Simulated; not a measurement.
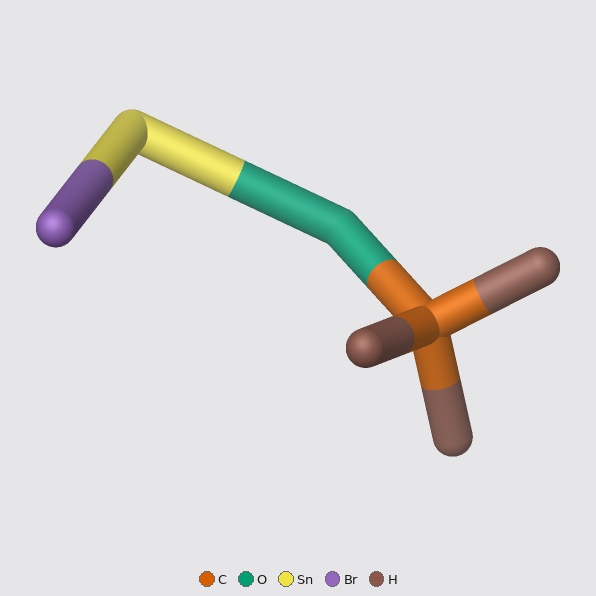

Starting geometry of the run.

Input file:

```yaml
crystal:
  periodic: [false, false, false]
  atoms:
    - {symbol: C, position_ang: [-0.541409, 0.467991, 0.538185]}
    - {symbol: O, position_ang: [0.641507, 0.841948, -0.120220]}
    - {symbol: Sn, position_ang: [1.866446, -0.129282, -1.298474]}
    - {symbol: Br, position_ang: [0.693006, -2.388154, -1.337714]}
    - {symbol: H, position_ang: [-1.362831, 1.114155, 0.210741]}
    - {symbol: H, position_ang: [-0.819115, -0.573486, 0.343551]}
    - {symbol: H, position_ang: [-0.416404, 0.598729, 1.618331]}
basis:
  gaussian: {orbitals: def2-SVP}
magnetization: {spin_polarized: true, initial_magnetization: 0}
hamiltonian: {xc: {name: revPBE}}
md: {timestep: 0.5 fs, n_steps: 30, ensemble: nve, temperature: 500, initial_velocities: maxwell_boltzmann, seed: 135}
```

It was started with:

```sh
dft run in.yaml --threads 4 --pin off --events-out ev --progress --plain --max-ram 10444MiB
```

Result (its end):

```
mean field -78995.99766468 eV, -2903.0493687667 hartree, gradient 1.3e-5 eV, S^2 0.000000; 1 other end points of the search recorded, 0 dependent functions left out
the calculation of the forces begins
reference -78995.99770676 eV, -2903.0493703131 hartree; 37, 37 occupied and 64, 64 virtual orbitals, 1111 factors
md step    30: t =    15.00 fs  T =   460.7 K  F+E_penalty+E_count = -78995.99766468 eV  E_kin = 0.297733 eV  conserved = -78995.69993199 eV  (31 SCF iters)
Total energy: -78995.99770676 eV, -2903.0493703131 hartree
Atom 0 at    -0.610717     0.497414     0.556179 Å, force     0.021024     1.028343     0.401112 eV/Å
Atom 1 at     0.638619     0.826855    -0.041893 Å, force    -0.646225     0.183008     0.431029 eV/Å
Atom 2 at     1.883924    -0.118523    -1.312477 Å, force     0.030425    -0.056859     0.009593 eV/Å
Atom 3 at     0.683056    -2.408137    -1.337501 Å, force    -0.009241    -0.185420    -0.079123 eV/Å
Atom 4 at    -1.457212     1.086199     0.130396 Å, force     0.083446    -0.261533    -0.590799 eV/Å
Atom 5 at    -0.843213    -0.562725     0.600768 Å, force    -0.176724    -0.878326    -0.461317 eV/Å
Atom 6 at    -0.695867     0.821888     1.616060 Å, force     0.697295     0.170787     0.289505 eV/Å
Dipole moment:     0.206242     0.318388    -0.065830 e Å
```

Self-consistency was reached.

The run behind this (7 atoms in its input) took 20 s (wall time) on 4 threads of AMD EPYC 9R45. The host was shared with other jobs. The program was a development build.
